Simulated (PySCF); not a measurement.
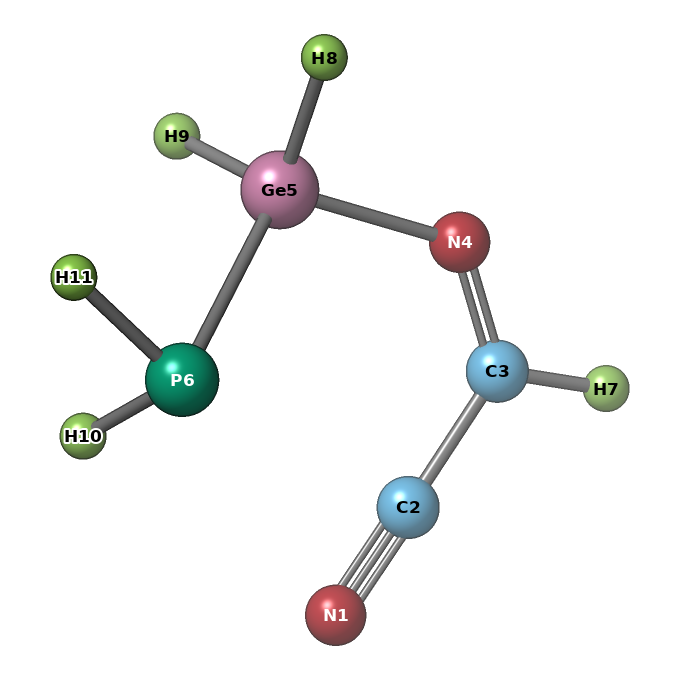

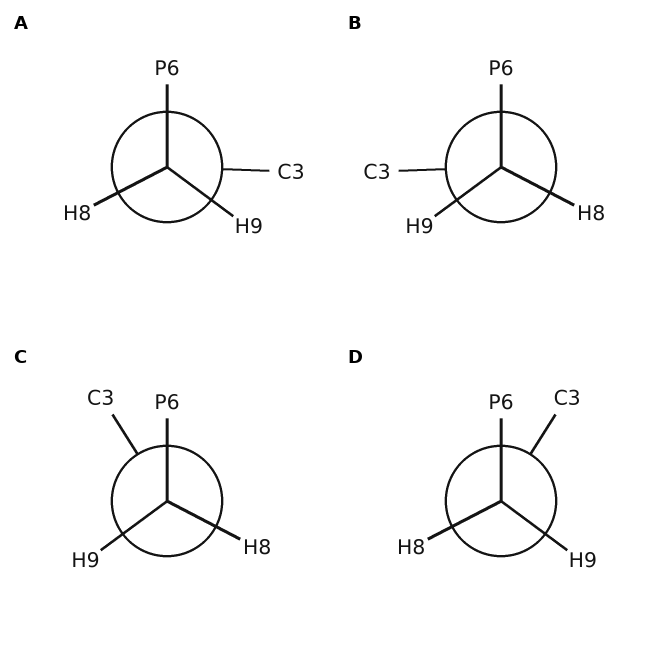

Atoms fade into the background with distance from the viewer. Bonds that would overlap in a projection are set slightly apart. The computed structure is the end point of a PBE0-D3(BJ)/def2-SVP optimisation. No frequency run is at hand to confirm it as a minimum.

**Which Newman projection shows the view along Ge5–N4, with Ge5 in front?**

D. The torsion angle P6–Ge5–N4–C3 is 32°, synclinal (gauche).

Cost: the PBE0-D3(BJ)/def2-SVP geometry optimisation behind this (11 atoms in its input) took 2.3 min (wall time) on one thread of Arm Neoverse V1, with a peak memory of 0.5 GiB. The host was shared with other jobs.
